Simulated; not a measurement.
**Stack of F-CC-F chair under graphene, upper layer turned by 180° in a perpendicular field**

Aim: how the stack of F-CC-F chair under graphene, upper layer turned by 180° screens a field along its normal, and what the field does to its bands. A positive field points along +c.

Main program and level: unnamed code; plane-wave DFT, PBE-D3(BJ), built-in PAW, in the first sound run; inputs show where later runs differ.

## 1. The structure

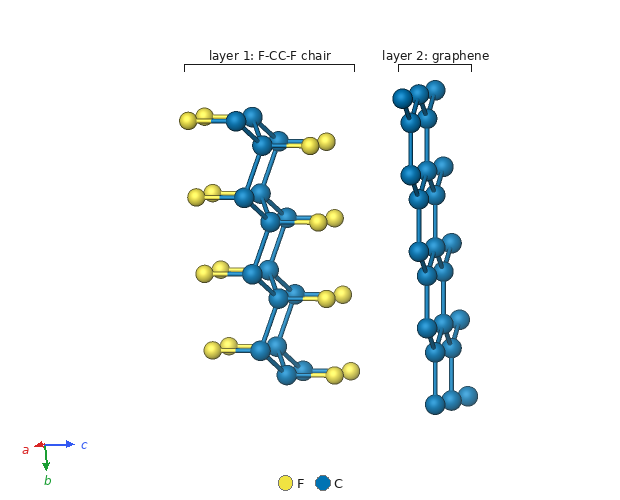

The starting structure, seen from the side, with the c axis across the page (fluorine yellow, carbon blue). 2×4×1 cells are drawn. Bonds to atoms that aren't drawn are left out. Some periodic images of atoms are drawn too.

The cell holds 6 atoms: 2 F and 4 C. Cell: a = 2.487 Å, b = 2.487 Å, c = 24.192 Å, α = 90.0°, β = 90.0°, γ = 120.0°. Regions: layer 1: F-CC-F chair, 4 atoms (2 F and 2 C); layer 2: graphene, 2 atoms (2 C). Vacuum lies along c.

## 2. Relaxation

The starting cell is a guess, so the in-plane lattice and the atoms are relaxed first, with the slab cut off from its images along the normal. The program lengthens the vector along the normal by itself, so c and the volume that it reports differ from the typed ones.

Input file input.yaml:

```yaml
crystal:
  lattice:
    - [2.4875, 0.0, 0.0]
    - [-1.24375, 2.1542381919, 0.0]
    - [0.0, 0.0, 24.1916666667]
  atoms:
    - { symbol: F, position: [0.6666666667, 0.3333333333, 0.3720289356] }
    - { symbol: C, position: [0.6666666667, 0.3333333333, 0.427006545] }
    - { symbol: C, position: [0.3333333333, 0.6666666667, 0.4479503961] }
    - { symbol: F, position: [0.3333333333, 0.6666666667, 0.5029280055] }
    - { symbol: C, position: [0.6666666667, 0.3333333333, 0.6279710644] }
    - { symbol: C, position: [0.0, 0.0, 0.6279710644] }
  periodic: [true, true, false]
kpoints:
  mp_grid: { grid: [18, 18, 1] }
hamiltonian:
  xc: pbe
  dispersion: d3bj
scf:
  occupations: { method: fermi_dirac, width: 0.05 }
  convergence: { dr2_threshold: 1.0e-09 }
relax:
  f_tol: 0.004
  max_steps: 90
  cell: {}
output:
  write_potential: true
  write_density: true
  volumetric_format: npy
```

On the command line:

```bash
$ dft run input.yaml --threads 4 --pin off --max-ram 6144MiB --backend cpu --events-out ev --progress --plain --runs-dir out
```

Numbers of over 12 decimals in the logs are rounded to 6 here.

The program printed:

```text
Warning: crystal.periodic: the lattice vector that does not repeat stood 0.000° off the slab's normal, 24.192 Å along it as the deck builds it. The run solves the slab on a vector along the normal, 36.183 Å long, with every atom where it was (on the deck's vector they left 18.00 Å outside them, and the widest stretch free of ions among them is 3.02 Å). A fractional position that the run reports is one of the run's ce [...]
Warning: relax.cell: scf.convergence.dr2_threshold = 1e-9 eV is looser than the 2.28859076601e-10 eV advised for a relaxation that steers and ends on the stress (1e-10 eV for each atom of the cell: 6, times the square of relax.cell.stress_2d_tol = 0.05 N/m over 16.2 Å (the atoms' height at the walk's start and 5 Å past either face), 3.088e-2 GPa, over a crystal's default 0.05). What an SCF threshold leaves in a stress goes as its square root, and in the free energy as the threshold itself, and one threshold admits the most on a small cell: [figures from the program's tests cut] Set scf.convergence.dr2_threshold to 2.28859076601e-10 eV or tighter. [rest of the remark cut]
crystal.periodic: the lattice vector that does not repeat stood 0.000° off the slab's normal, 24.192 Å along it as the deck builds it. The run solves the slab on a vector along the normal, 36.183 Å long, with every atom where it was (on the deck's vector they left 18.00 Å outside them, and the widest stretch free of ions among them is 3.02 Å). A fractional position that the run reports is one of the run's cell, which [...]
Engine: dft, aarch64-unknown-linux-gnu
Pseudopotentials: kind: paw
Pseudopotential: F, paw, valence charge 7, recommended cutoff 420 eV (normal), F.paw
Pseudopotential: C, paw, valence charge 4, recommended cutoff 420 eV (normal), C.paw
Functional definition: PBE
  parameter kappa = 0.804
  parameter beta = 0.066725
  exchange = pbe_x(kappa = kappa, mu = beta*pi^2/3)
  correlation = pbe_c(beta = beta)
Crystal: 6 atoms, lattice volume = 193.894 Å³
Basis set: ecut = 420 eV, 3643 PW (Γ), exchange–correlation on 36×36×486 points (8 copies of the dense FFT grid, shifted against one another)
Bands: 21, of which v1, the nominal top of the filled ones, is band 15 counted from 1 (14 counted from 0)
Symmetry: 6 space group operations
Space group: P3m1 (ITA 156), of the structure as read, at distance tolerance 5.8e-5 Å
k-points: 37 of 324 (time reversal used)
Non-local potential: F, projectors of the file, l = 0: 2, l = 1: 2, l = 2: 1
Non-local potential: C, projectors of the file, l = 0: 2, l = 1: 2, l = 2: 1
PAW form: soft (Blöchl's): semilocal exchange-correlation on the pseudo side does not see the compensation charge
PAW one-centre angular grid: F, 110 points (default); XC on 64 Gauss nodes
PAW one-centre angular grid: C, 110 points (default); XC on 64 Gauss nodes
Initial density: superposition of atomic densities (neutral atoms: chi_scale 0, normalization atom), corrected by the library's trained network
Initial wavefunctions: pseudopotential atomic-orbital guess
Functional: x = pbe(κ = 0.804, μ = 0.219515), c = pbe(β = 0.066725)
SCF iter   1: F=—  HF=-2618.475079 eV  |F-HF|=—  |Δ(HF+E_count)|=         —  Δρ=4.04e-3  dr2=4.90e-2  ethr=1.77e-3  ⟨swp⟩=11.9  Hψ=6630  notcnv=0  defer=13
preconditioner: auto → LDOS  [metal: Δε(μ)=0.000 eV  Ē_g=17.964 eV  σ=0.050 eV  W_gap=0.00  n_scr=22 (ndim 8)  ℏωp=14.6 eV  f_vac=0.739  D(μ)=0.12/eV (n_scr^D=2)  β→1.0]
SCF iter   2: F=—  HF=-2618.480933 eV  |F-HF|=—  |Δ(HF+E_count)|=   5.85e-3  Δρ=3.95e-3  dr2=1.01e-1  ethr=1.63e-4  ⟨swp⟩=5.9  Hψ=2605  notcnv=0  defer=55
SCF iter   3: F=—  HF=-2618.459060 eV  |F-HF|=—  |Δ(HF+E_count)|=   2.19e-2  Δρ=1.56e-3  dr2=1.14e-2  ethr=1.63e-4  ⟨swp⟩=4.1  Hψ=1961  notcnv=0  defer=49
SCF iter   4: F=—  HF=-2618.456571 eV  |F-HF|=—  |Δ(HF+E_count)|=   2.49e-3  Δρ=6.92e-4  dr2=1.51e-3  ethr=3.80e-5  ⟨swp⟩=3.5  Hψ=1872  notcnv=0  defer=45
SCF iter   5: F=—  HF=-2618.456159 eV  |F-HF|=—  |Δ(HF+E_count)|=   4.12e-4  Δρ=1.83e-4  dr2=4.54e-4  ethr=5.03e-6  ⟨swp⟩=2.9  Hψ=1453  notcnv=0  defer=45
SCF iter   6: F=—  HF=-2618.456030 eV  |F-HF|=—  |Δ(HF+E_count)|=   1.29e-4  Δρ=8.29e-5  dr2=2.82e-5  ethr=1.51e-6  ⟨swp⟩=3.1  Hψ=1338  notcnv=0  defer=45
SCF iter   7: F=—  HF=-2618.456042 eV  |F-HF|=—  |Δ(HF+E_count)|=   1.15e-5  Δρ=2.50e-5  dr2=8.44e-6  ethr=9.38e-8  ⟨swp⟩=3.7  Hψ=1841  notcnv=0  defer=46
SCF iter   8: F=—  HF=-2618.456042 eV  |F-HF|=—  |Δ(HF+E_count)|=   1.52e-7  Δρ=1.24e-5  dr2=1.41e-6  ethr=2.81e-8  ⟨swp⟩=2.6  Hψ=1248  notcnv=0  defer=45
SCF iter   9: F=—  HF=-2618.456096 eV  |F-HF|=—  |Δ(HF+E_count)|=   5.42e-5  Δρ=2.80e-6  dr2=1.49e-7  ethr=4.70e-9  ⟨swp⟩=2.8  Hψ=1357  notcnv=0  defer=45
SCF iter  10: F=-2618.456096 eV  HF=-2618.456096 eV  |F-HF|=4.97e-9  |Δ(HF+E_count)|=   1.08e-8  Δρ=7.65e-7  dr2=7.87e-10  ethr=3.33e-12  ⟨swp⟩=11.2  Hψ=7441  notcnv=0
SCF 1 converged in 10 iterations: F = -2618.456096 eV  dr2 = 7.87e-10
  greatest PAW one-centre occupation: 0.935 electrons in one spin orbital (limit 2), on the F atom at site 3 (counted from 0), in its partial waves of l = 0
relax step   1: F+E_penalty+E_count = -2618.45609598 eV  Δ(F+E_penalty+E_count) = +0.000e0 eV  max|allowed force component| = 1.769e0 eV/Å  Δτ_max = 0.0000 Å  P = +10.480 N/m  Ω = 193.894 Å³  fix = [c, alpha, beta]  reactions: c +0.000 N/m  (10 SCF iters, accepted)
Crystal: 6 atoms, lattice volume = 197.289 Å³
Basis set: ecut = 420 eV, 3883 PW (Γ), exchange–correlation on 36×36×486 points (8 copies of the dense FFT grid, shifted against one another)
Initial density: handed on by an earlier stage of this run
Initial wavefunctions: those handed on with the density
iter 1 solved again at ethr=1.75e-3 eV; its pass at ethr=3.10e-3 eV (dr2=5.24e-1 eV) is discarded
SCF iter   1: F=—  HF=-2618.676401 eV  |F-HF|=—  |Δ(HF+E_count)|=         —  Δρ=2.48e-2  dr2=5.28e-1  ethr=1.75e-3  ⟨swp⟩=1.6  Hψ=6316  notcnv=0
preconditioner: auto → LDOS  [insulator: Δε(μ)=0.859 eV  Ē_g=15.286 eV  σ=0.050 eV  W_gap=0.50  n_scr=22 (ndim 8)  ℏωp=13.5 eV  f_vac=0.732  D(μ)=0.12/eV (n_scr^D=2)  ε∞_Penn≈1.8  β→1.0]
SCF iter   2: F=—  HF=-2618.716421 eV  |F-HF|=—  |Δ(HF+E_count)|=   4.00e-2  Δρ=1.16e-2  dr2=5.93e-1  ethr=1.75e-3  ⟨swp⟩=5.1  Hψ=3155  notcnv=0  defer=41
SCF iter   3: F=—  HF=-2618.555353 eV  |F-HF|=—  |Δ(HF+E_count)|=   1.61e-1  Δρ=2.76e-3  dr2=3.63e-2  ethr=1.75e-3  ⟨swp⟩=4.3  Hψ=2029  notcnv=0  defer=50
SCF iter   4: F=—  HF=-2618.546404 eV  |F-HF|=—  |Δ(HF+E_count)|=   8.95e-3  Δρ=9.43e-4  dr2=2.84e-3  ethr=1.21e-4  ⟨swp⟩=3.7  Hψ=1929  notcnv=0  defer=49
[...]
relax step   6: F+E_penalty+E_count = -2618.56318544 eV  Δ(F+E_penalty+E_count) = -1.237e-4 eV  max|allowed force component| = 1.121e-2 eV/Å  Δτ_max = 0.0387 Å  P = -0.055 N/m  Ω = 199.218 Å³  energy of the carried Pulay correction = -8.687e-3 eV  fix = [c, alpha, beta]  reactions: c -0.000 N/m  (10 SCF iters, accepted)
relax step   7: F+E_penalty+E_count = -2618.56324472 eV  Δ(F+E_penalty+E_count) = -5.927e-5 eV  max|allowed force component| = 3.419e-4 eV/Å  Δτ_max = 0.0065 Å  P = -0.001 N/m  Ω = 199.189 Å³  energy of the carried Pulay correction = -8.641e-3 eV  fix = [c, alpha, beta]  reactions: c -0.000 N/m  (8 SCF iters, accepted)
relax step   8: F+E_penalty+E_count = -2618.57374949 eV  Δ(F+E_penalty+E_count) = -1.050e-2 eV  max|allowed force component| = 2.897e-3 eV/Å  Δτ_max = 0.0000 Å  P = +0.419 N/m  Ω = 199.189 Å³  fix = [c, alpha, beta]  reactions: c +0.000 N/m  stress off target by 4.19e-1 N/m on what of the cell is left free  SCF on the basis re-selected at this cell (its energy is not comparable with the rows above)  (8 SCF iters)
relax step   9: F+E_penalty+E_count = -2618.57342755 eV  Δ(F+E_penalty+E_count) = +3.219e-4 eV  max|allowed force component| = 4.891e-3 eV/Å  Δτ_max = 0.0002 Å  P = -0.017 N/m  Ω = 199.437 Å³  energy of the carried Pulay correction = -4.060e-4 eV  fix = [c, alpha, beta]  reactions: c -0.000 N/m  (6 SCF iters, accepted)
relax step  10: F+E_penalty+E_count = -2618.57344691 eV  Δ(F+E_penalty+E_count) = -1.936e-5 eV  max|allowed force component| = 1.223e-4 eV/Å  Δτ_max = 0.0002 Å  P = -0.000 N/m  Ω = 199.426 Å³  energy of the carried Pulay correction = -3.880e-4 eV  fix = [c, alpha, beta]  reactions: c -0.000 N/m  (5 SCF iters, accepted)
iter 1 solved again at ethr=2.83e-7 eV; its pass at ethr=3.10e-3 eV (dr2=8.50e-5 eV) is discarded
SCF iter   1: F=—  HF=-2618.573637 eV  |F-HF|=—  |Δ(HF+E_count)|=         —  Δρ=2.06e-5  dr2=3.58e-8  ethr=2.83e-7  ⟨swp⟩=5.9  Hψ=9839  notcnv=0
eigensolver tolerance schedule: the retry pair's looser diagonalisation over-reported the residual by 2370.57 of it (diagonalisation noise at 0.28 of the residual, at the tolerance the schedule requests for it); recorded, not acted on — ethr = c·dr2/N_el stays at c = 1.0e-1
preconditioner: auto → LDOS  [insulator: Δε(μ)=0.848 eV  Ē_g=17.506 eV  σ=0.050 eV  W_gap=0.58  n_scr=22 (ndim 8)  ℏωp=14.4 eV  f_vac=0.735  D(μ)=0.15/eV (n_scr^D=4)  ε∞_Penn≈1.7  β→1.0]
SCF iter   2: F=—  HF=-2618.573853 eV  |F-HF|=—  |Δ(HF+E_count)|=   2.16e-4  Δρ=4.06e-6  dr2=2.42e-8  ethr=1.19e-10  ⟨swp⟩=4.8  Hψ=2727  notcnv=0  defer=1
SCF iter   3: F=—  HF=-2618.573851 eV  |F-HF|=—  |Δ(HF+E_count)|=   2.01e-6  Δρ=2.97e-6  dr2=1.93e-8  ethr=8.08e-11  ⟨swp⟩=2.2  Hψ=1372  notcnv=0  defer=1
SCF iter   4: F=—  HF=-2618.573853 eV  |F-HF|=—  |Δ(HF+E_count)|=   1.64e-6  Δρ=1.15e-6  dr2=1.92e-9  ethr=6.44e-11  ⟨swp⟩=2.6  Hψ=1227  notcnv=0  defer=1
iter 5 met the thresholds in force, and the SCF goes on: an eigenvalue changes by 10.31 meV, over its tolerance of 1.11 meV (output.eigenvalues, Limitations)
SCF iter   5: F=-2618.573853 eV  HF=-2618.573853 eV  |F-HF|=9.40e-8  |Δ(HF+E_count)|=   2.76e-7  Δρ=2.49e-7  dr2=2.10e-10  ethr=3.33e-12  ⟨swp⟩=18.6  Hψ=7164  notcnv=0
SCF iter   6: F=-2618.573853 eV  HF=-2618.573853 eV  |F-HF|=1.96e-9  |Δ(HF+E_count)|=   9.23e-8  Δρ=4.72e-8  dr2=3.78e-12  ethr=1.00e-12  ⟨swp⟩=10.1  Hψ=5503  notcnv=0
SCF 11 converged in 6 iterations: F = -2618.573853 eV  dr2 = 3.78e-12
relax step  11: F+E_penalty+E_count = -2618.57385302 eV  Δ(F+E_penalty+E_count) = -4.061e-4 eV  max|allowed force component| = 1.359e-4 eV/Å  Δτ_max = 0.0000 Å  P = +0.006 N/m  Ω = 199.426 Å³  fix = [c, alpha, beta]  reactions: c +0.000 N/m  stress off target by 6.12e-3 N/m on what of the cell is left free  SCF on the basis re-selected at this cell (its energy is not comparable with the rows above)  (6 SCF iters)
basis re-selected at this cell: Δ(F+E_penalty+E_count) = -4.061e-4 eV, ΔP = +0.006 N/m vs the last step (what re-selecting the basis moved, of the pressure what is left beyond the Pulay correction that the steps carried, after the strain that the cell walked since its last selection, with what the two solves' SCF thresholds leave and, on support functions, any second-order correction that the steps lacked; it is no m [...]
WARN: The output density's exchange-correlation potential varies sharply where the density is thin. Do not read a vacuum level from v_tot or v_xc, or from such a field of the output density. On a cell that repeats whose density bears no net charge and no dipole along the vacuum's axis use v_es (v_loc + v_h of the components); under efield.dipole_correction with no amplitude use v_es + v_field, which holds any externa [...]
SCF converged after 6 iterations
an eigenvalue changed by more than its tolerance at an iteration that met the thresholds in force, so the SCF went on 1 time: the last check found none over its tolerance
Free energy (F): -2618.573853 eV
Harris-Foulkes:  -2618.573853 eV  (|F-HF|=1.96e-9)
Internal energy: -2618.572728 eV  (E = F + TS)
E sigma→0 (E₀):  -2618.573291 eV
Entropy (-TS):   -0.001125 eV (-0.188 meV/atom)
Fermi energy:    -4.501277 eV
--- Per-component energies (eV) ---
  E_band       = -490.288855
  E_kinetic    = 773.774593
  E_local      = -94567.653698  (includes V_loc(G=0)·N_el)
  E_nonlocal   = 253.872025
  E_hartree    = 46824.251542
  E_xc         = -350.128898
  E_vxc        = -440.630337  (∫ρ·V_xc dr)
  E_paw        = -797.455669  (= ΣΔE_a)
  E_vpaw       = -158.158615  (= ΣTr[D̂ρ^β])
  E_aug_tail   = 0.004070  (compensation charges beyond the density's cutoff)
  E_ewald      = 45245.322594
  E_disp       = -0.559287  (pairwise vdW)
  E_smearing   = -0.001125  (= −TS)
  E_closure    = 0.000000  (closes the sum)
  Σ components = -2618.573853   (vs F -2618.573853, Δ=0.00e0)
--- Forces (eV/Å), atoms counted from 1 ---
  atom   1  F     -0.00000000    -0.00000000    -0.00011765
  atom   2  C      0.00000000     0.00000000    -0.00004996
  atom   3  C      0.00000000    -0.00000000     0.00013540
  atom   4  F     -0.00000000     0.00000000     0.00005573
  atom   5  C      0.00000000    -0.00000000    -0.00012442
  atom   6  C      0.00000000     0.00000000     0.00009778
  max |Σ_I F_I| component: 3.12e-6 eV/Å
--- 2D stress c σ (N/m, compression-positive) ---
        0.006122      -0.000000      -0.000000
       -0.000000       0.006122      -0.000000
       -0.000000      -0.000000       0.000000
  P = ½ c Tr σ = 0.0061 N/m
--- Band table (eV; the first three rows and the last of 37) ---
  k-point 0: bands = [... 11 lower, -7.5517, -7.5517, -7.5496, -7.5496, -4.4522, -0.6881, -0.1570, 0.2030, ... 2 higher]
  k-point 1: bands = [... 11 lower, -7.8426, -7.7800, -7.6970, -7.6349, -4.2724, -0.5945, -0.0690, 0.2510, ... 2 higher]
  k-point 2: bands = [... 11 lower, -8.6401, -8.3488, -8.0845, -7.8534, -3.8569, -0.3164, 0.1503, 0.4145, ... 2 higher]
  k-point 36: bands = [... 11 lower, -11.4307, -11.4077, -10.8445, -4.4845, -4.4844, 1.3015, 1.3392, 3.4001, ... 2 higher]
  the weakly bound empty levels are not read free of the cell's end (no_gap_told)
--- Relaxed structure (9 steps of the walk, 8 accepted, 2 SCFs on fresh bases) ---
  F+E_penalty+E_count = -2618.57385302 eV   max|allowed force component| = 1.359e-4 eV/Å   (the final SCF, on the basis selected at the relaxed cell)
  cell:  # Å, volume = 199.4264 Å³
    - [2.522735, 0.0, 0]
    - [-1.261368, 2.184753, 0]
    - [0, 0, 36.183333]
  atoms:
    - { symbol: F, position: [0.666667, 0.333333, 0.246303] }
    - { symbol: C, position: [0.666667, 0.333333, 0.284223] }
    - { symbol: C, position: [0.333333, 0.666667, 0.297934] }
    - { symbol: F, position: [0.333333, 0.666667, 0.335859] }
    - { symbol: C, position: [0.666667, 0.333333, 0.422677] }
    - { symbol: C, position: [-4.317533984671337e-17, -8.635067969342674e-17, 0.422677] }
```

It took 80 s on 4 threads of Arm Neoverse N1, shared host; peak memory 0.55 GiB; 5.1 min of CPU time.

The steps of the relaxation:

```tsv
step	energy less that of the first step (eV)	largest force component (eV/Å)	volume (Å³)
1	0.0000	1.7695	193.89
2	-0.0898	0.7396	197.29
3	-0.1058	0.2022	199.36
4	-0.1054	0.2506	199.29
5	-0.1070	0.0052	199.17
6	-0.1071	0.0112	199.22
7	-0.1071	0.0003	199.19
8*	-0.1177	0.0029	199.19
9	-0.1173	0.0049	199.44
10	-0.1174	0.0001	199.43
11*	-0.1178	0.0001	199.43
```

Relaxation steps marked * repeat the geometry before them on a plane-wave basis chosen anew for their cell, so energy and pressure can jump there. Relaxation step 4 was tried and not accepted.

The run keeps the 6 symmetry operations that it works with, so distortions that break them were not tested.

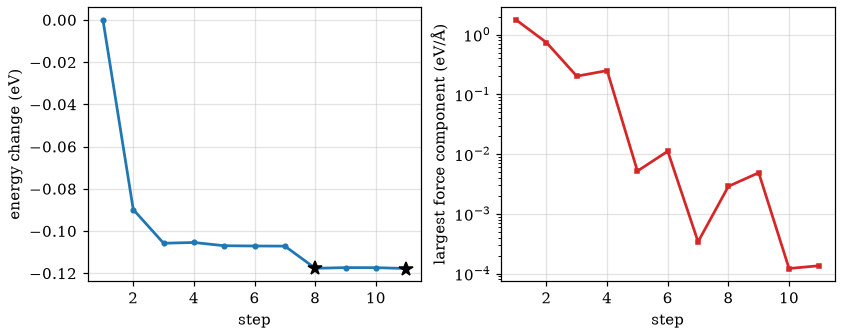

Energy and largest force along the relaxation. Stars mark steps on a basis chosen anew.

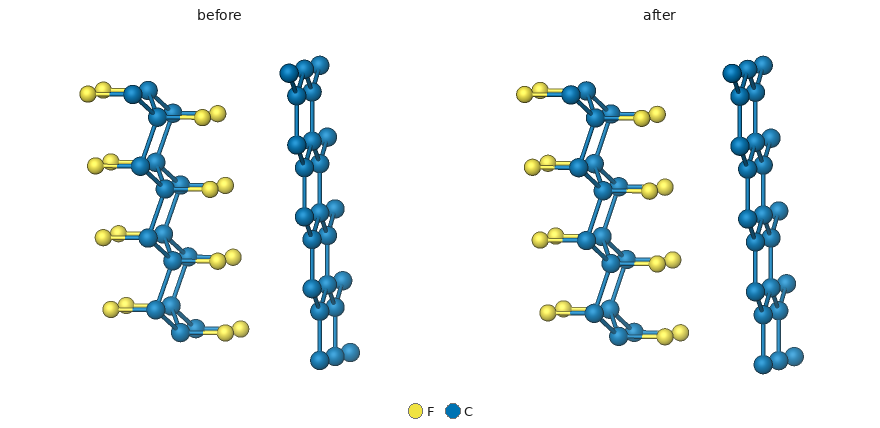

The structure before and after the relaxation, drawn at the same scale. Bonds to atoms that aren't drawn are left out.

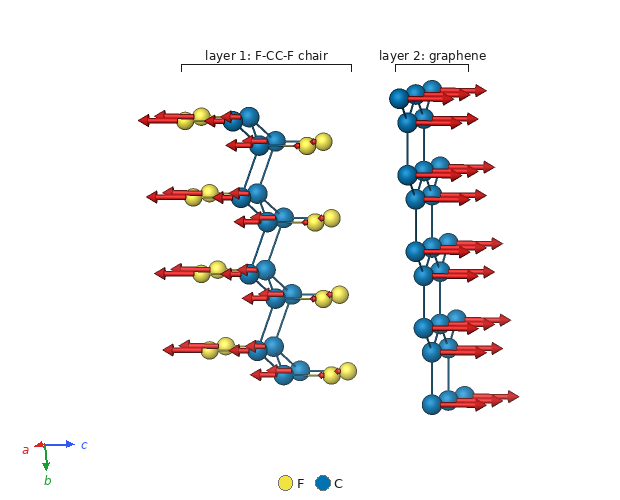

Displacements in the relaxation, exaggerated, measured against the changing cell; the longest in the cell stands for 0.10 Å. Bonds to atoms that aren't drawn are left out. 2×4×1 cells are drawn. Some periodic images of atoms are drawn too.

```tsv
cell as run	before	after	change
a (Å)	2.487	2.523	+1.4 %
b (Å)	2.487	2.523	+1.4 %
```

The atoms that moved most (Å, along periodic axes as changes of fractional coordinates times the final cell, across vacuum about the mean position):

```tsv
atom	dx	dy	dz	length
C5	0.000	0.000	0.102	0.102
C6	0.000	0.000	0.102	0.102
F1	0.000	0.000	-0.088	0.088
C3	0.000	0.000	-0.056	0.056
C2	0.000	0.000	-0.046	0.046
F4	0.000	0.000	-0.014	0.014
```

Final coordinates:

```cif
data_structure
_symmetry_space_group_name_H-M 'P 1'
_symmetry_Int_Tables_number 1
_cell_length_a 2.5227
_cell_length_b 2.5227
_cell_length_c 36.1833
_cell_angle_alpha 90.000
_cell_angle_beta 90.000
_cell_angle_gamma 120.000
_cell_volume 199.43
loop_
_atom_site_label
_atom_site_type_symbol
_atom_site_fract_x
_atom_site_fract_y
_atom_site_fract_z
_atom_site_occupancy
F1 F 0.66667 0.33333 0.24630 1
C2 C 0.66667 0.33333 0.28422 1
C3 C 0.33333 0.66667 0.29793 1
F4 F 0.33333 0.66667 0.33586 1
C5 C 0.66667 0.33333 0.42268 1
C6 C 0.00000 0.00000 0.42268 1
```

This step gave:

- energy at zero smearing: -2618.5733 eV

The lattice constant a goes from 2.487 to 2.523 Å.

(Part 1 of 4 ends here.)

[Logs are printed without paths, hosts, clocks, repeated set-up lines and the standing remarks that a program may print on its own settings, such as how far it seeks lower states.]

[Hosts, paths, dates, database ids (printed as entryN), source tags and the programs' standing remarks are cut or masked in the printed files.]

[Maps of the electrostatic potential energy from the program leave out the sawtooth potential of an applied field or a dipole correction, so their vacuum need not be flat; planar profiles and work functions include it.]
